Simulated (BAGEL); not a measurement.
# BPNH5S (SMILES NBPS) at HF/def2-SVP (density fitting with qzvpp-jkfit)

What is the vertical singlet–triplet gap of BPNH5S at HF/def2-SVP (density fitting with qzvpp-jkfit)? 

Program for the calculation: BAGEL 1.2.2.

### Step 1. Starting point

The species is BPNH5S (9 atoms), meant as a singlet with charge 0. SMILES: `NBPS`. The coordinates come from a PBE0-D4/def2-TZVP relaxation. This is one conformer, not always the lowest.

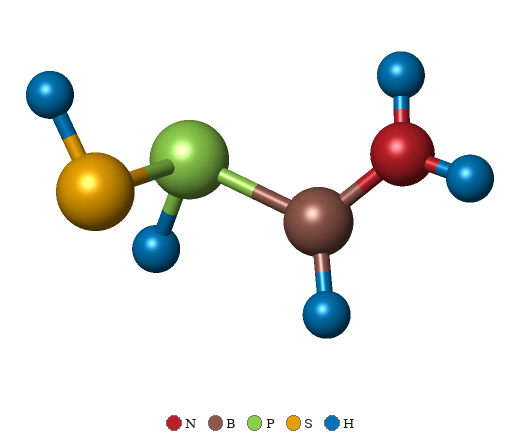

The structure, seen from a chosen angle (nitrogen red, boron brown, phosphorus green, sulfur amber, hydrogen blue).

### Step 2. The energy at HF/def2-SVP (density fitting with qzvpp-jkfit)

Input file calc.json:

```json
{ "bagel": [

{
  "title": "molecule",
  "basis": "svp",
  "df_basis": "qzvpp-jkfit",
  "angstrom": true,
  "geometry": [
    { "atom": "N", "xyz": [    0.614100,    1.314700,   -0.950300 ] },
    { "atom": "B", "xyz": [    0.768700,    0.115100,   -0.279800 ] },
    { "atom": "P", "xyz": [   -0.763300,   -1.086500,   -0.204400 ] },
    { "atom": "S", "xyz": [   -1.031000,   -0.857900,    1.897100 ] },
    { "atom": "H", "xyz": [   -0.234600,    1.576100,   -1.425600 ] },
    { "atom": "H", "xyz": [    1.331100,    2.020700,   -0.982200 ] },
    { "atom": "H", "xyz": [    1.811100,   -0.126300,    0.255200 ] },
    { "atom": "H", "xyz": [   -0.046300,   -2.311100,   -0.161500 ] },
    { "atom": "H", "xyz": [   -2.361400,   -0.691000,    1.834600 ] }
  ]
},
{
  "title": "hf"
},
{
  "title": "print",
  "file": "orbitals.molden",
  "orbitals": true
}

]}
```

Started as:

```bash
$ BAGEL_NUM_THREADS=1 BAGEL calc.json > calc.out
```

What it wrote:

```text
* using 1 threads per process

  ===============================================================
  ===============================================================

  *** Geometry ***

  { "atom" : "N", "xyz" : [      1.160481,      2.484423,     -1.795807 ] },
  { "atom" : "B", "xyz" : [      1.452632,      0.217507,     -0.528745 ] },
  { "atom" : "P", "xyz" : [     -1.442428,     -2.053187,     -0.386260 ] },
  { "atom" : "S", "xyz" : [     -1.948308,     -1.621196,      3.584999 ] },
  { "atom" : "H", "xyz" : [     -0.443330,      2.978397,     -2.693994 ] },
  { "atom" : "H", "xyz" : [      2.515414,      3.818570,     -1.856089 ] },
  { "atom" : "H", "xyz" : [      3.422483,     -0.238672,      0.482258 ] },
  { "atom" : "H", "xyz" : [     -0.087494,     -4.367346,     -0.305191 ] },
  { "atom" : "H", "xyz" : [     -4.462399,     -1.305801,      3.466892 ] },

  Number of auxiliary basis functions:      498

  Since a DF basis is specified, we compute 2- and 3-index integrals:
    o Being stored without compression. Storage requirement is 0.032 GB

  Number of basis functions:       89
  Number of electrons      :       48

    * METHOD: MOLECULE                             0.24

  *** RHF ***

  === Nuclear Repulsion ===
   192.7980792791

      * DIIS with orbital gradients will be used.

  === RHF iteration (svp) ===
      0       -819.90568773          0.01637023           0.08
      1       -820.02976307          0.00924923           0.07
      2       -820.06824326          0.00141519           0.07
      3       -820.07004804          0.00034369           0.07
      4       -820.07014053          0.00007474           0.08
      5       -820.07014937          0.00001919           0.08
      6       -820.07015004          0.00000515           0.08
      7       -820.07015009          0.00000192           0.07
      8       -820.07015010          0.00000085           0.07
      9       -820.07015010          0.00000026           0.07
     10       -820.07015010          0.00000009           0.07
     11       -820.07015010          0.00000003           0.08
     12       -820.07015010          0.00000001           0.08
    * SCF iteration converged.

    * Permanent dipole moment:
           (   -0.088915,    -0.784248,     0.719766) a.u.

    * METHOD: HF                                   1.16

    * METHOD: PRINT                                0.01

  ===============================================================
```

Run time: 1.7 s. Hardware: 1 thread of Intel Xeon Platinum 8488C (Sapphire Rapids), shared host; peak memory 0.13 GiB.

### Step 3. The triplet

Input file input.json:

```json
{ "bagel" : [

{
  "title" : "molecule",
  "basis" : "svp",
  "df_basis" : "qzvpp-jkfit",
  "angstrom" : true,
  "geometry" : [
    { "atom" : "N", "xyz" : [       0.614100,       1.314700,      -0.950300 ] },
    { "atom" : "B", "xyz" : [       0.768700,       0.115100,      -0.279800 ] },
    { "atom" : "P", "xyz" : [      -0.763300,      -1.086500,      -0.204400 ] },
    { "atom" : "S", "xyz" : [      -1.031000,      -0.857900,       1.897100 ] },
    { "atom" : "H", "xyz" : [      -0.234600,       1.576100,      -1.425600 ] },
    { "atom" : "H", "xyz" : [       1.331100,       2.020700,      -0.982200 ] },
    { "atom" : "H", "xyz" : [       1.811100,      -0.126300,       0.255200 ] },
    { "atom" : "H", "xyz" : [      -0.046300,      -2.311100,      -0.161500 ] },
    { "atom" : "H", "xyz" : [      -2.361400,      -0.691000,       1.834600 ] }
  ]
},

{
  "title" : "uhf",
  "nopen" : 2
},

{
  "title" : "print",
  "file" : "orbitals.molden",
  "orbitals" : true
}

]}
```

Started as:

```bash
$ BAGEL_NUM_THREADS=1 BAGEL input.json > input.out
```

What it wrote:

```text
* using 1 threads per process

  ===============================================================
  ===============================================================

  *** Geometry ***

  { "atom" : "N", "xyz" : [      1.160481,      2.484423,     -1.795807 ] },
  { "atom" : "B", "xyz" : [      1.452632,      0.217507,     -0.528745 ] },
  { "atom" : "P", "xyz" : [     -1.442428,     -2.053187,     -0.386260 ] },
  { "atom" : "S", "xyz" : [     -1.948308,     -1.621196,      3.584999 ] },
  { "atom" : "H", "xyz" : [     -0.443330,      2.978397,     -2.693994 ] },
  { "atom" : "H", "xyz" : [      2.515414,      3.818570,     -1.856089 ] },
  { "atom" : "H", "xyz" : [      3.422483,     -0.238672,      0.482258 ] },
  { "atom" : "H", "xyz" : [     -0.087494,     -4.367346,     -0.305191 ] },
  { "atom" : "H", "xyz" : [     -4.462399,     -1.305801,      3.466892 ] },

  Number of auxiliary basis functions:      498

  Since a DF basis is specified, we compute 2- and 3-index integrals:
    o Being stored without compression. Storage requirement is 0.032 GB

  Number of basis functions:       89
  Number of electrons      :       48

    * METHOD: MOLECULE                             0.24

  *** Open-shell HF ***

  === Nuclear Repulsion ===
   192.7980792791

      * DIIS with orbital gradients will be used.

  === UHF iteration (svp) ===
      0       -819.62001067          0.03942915           0.15
      1       -819.79565657          0.02634050           0.14
      2       -819.85972716          0.01536625           0.14
      3       -819.89415064          0.00164381           0.15
      4       -819.89778634          0.00105896           0.14
      5       -819.89917515          0.00089220           0.14
      6       -819.90172257          0.00078486           0.14
      7       -819.90441482          0.00063273           0.14
      8       -819.90773144          0.00028340           0.14
      9       -819.90786394          0.00034218           0.14
     10       -819.90813651          0.00026409           0.15
     11       -819.90815052          0.00021641           0.14
     12       -819.90823639          0.00011227           0.14
     13       -819.90826248          0.00002134           0.14
     14       -819.90826491          0.00001188           0.14
     15       -819.90826569          0.00000745           0.14
     16       -819.90826600          0.00000450           0.14
     17       -819.90826614          0.00000225           0.14
     18       -819.90826616          0.00000152           0.14
     19       -819.90826617          0.00000097           0.14
     20       -819.90826617          0.00000056           0.15
     21       -819.90826617          0.00000041           0.14
     22       -819.90826618          0.00000025           0.14
     23       -819.90826618          0.00000018           0.14
     24       -819.90826618          0.00000012           0.14
     25       -819.90826618          0.00000007           0.14
     26       -819.90826618          0.00000005           0.14
     27       -819.90826618          0.00000003           0.14
     28       -819.90826618          0.00000002           0.14
     29       -819.90826618          0.00000001           0.14
     30       -819.90826618          0.00000001           0.14
    * SCF iteration converged.

    * S^2 (UHF) is 2.0251

    * Permanent dipole moment:
           (    0.162319,    -0.659079,     1.095774) a.u.

    * METHOD: UHF                                  4.60

    * METHOD: PRINT                                0.01

  ===============================================================
```

It took 5.4 s on 1 thread of Intel Xeon Platinum 8488C (Sapphire Rapids), shared host; peak memory 0.12 GiB.

### Step 4. What came out

At HF/def2-SVP (density fitting with qzvpp-jkfit):

| quantity | value |
| --- | --- |
| singlet: total energy | -820.07015 Eh |
| singlet: dipole moment | 2.72 D |
| singlet: HOMO energy | -9.43 eV |
| singlet: LUMO energy | 3.13 eV |
| singlet: HOMO–LUMO gap | 12.56 eV |
| triplet: total energy | -819.90827 Eh |
| triplet: dipole moment | 3.28 D |
| triplet: ⟨S²⟩ | 2.025 |
| vertical energy of the triplet above the singlet | 4.405 eV |

What this shows: At this shape the triplet lies 4.41 eV (102 kcal/mol) above the singlet.
